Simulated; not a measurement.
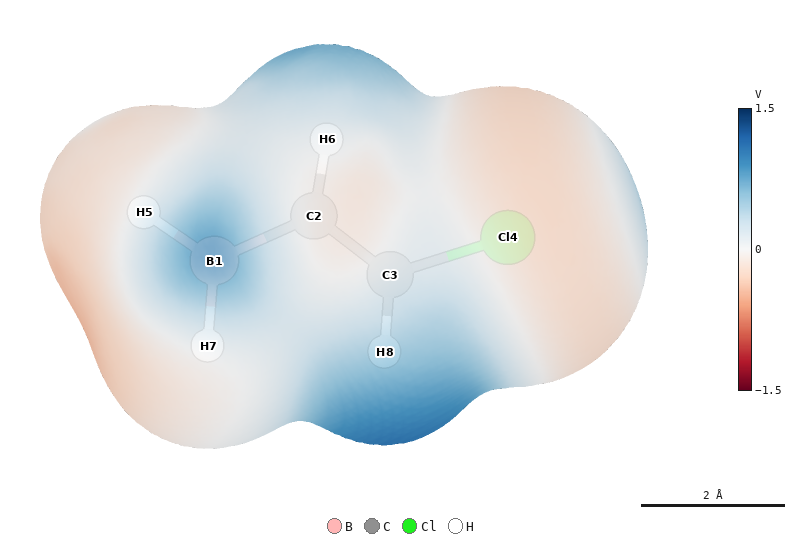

Figure. C₂H₄BCl. The electrostatic potential painted on the density surface at 0.001 e/bohr³, seen across its widest extent; red is negative and blue positive.

These are results of RKS r2SCAN-D4/6-31G* in the program, not measurements.

```xyz
8

B    -0.5704    1.2282   -0.7744
C    -0.1246   -0.2340   -0.6457
C     0.2649   -0.6695    0.5680
Cl    0.8008   -2.2816    0.9077
H    -0.9272    1.6774   -1.8263
H    -0.1045   -0.9388   -1.4780
H    -0.5592    1.9302    0.1995
H     0.2775   -0.0376    1.4535
```

**Describe the electrostatic potential map.**

The most negative region (about −0.4 V) lies over H5, the most positive (about +1.1 V) over H8. Cl4 shows a σ-hole: about +0.4 V at the tip opposite its bond, against about −0.2 V on its flanks.

The r2SCAN-D4/6-31G* relaxation behind this (8 atoms in its input) needed 32 s of wall time on 2 threads of Arm Neoverse V2, with a peak memory of 0.16 GiB. The host was shared, so the time is rough. The program was a development build.
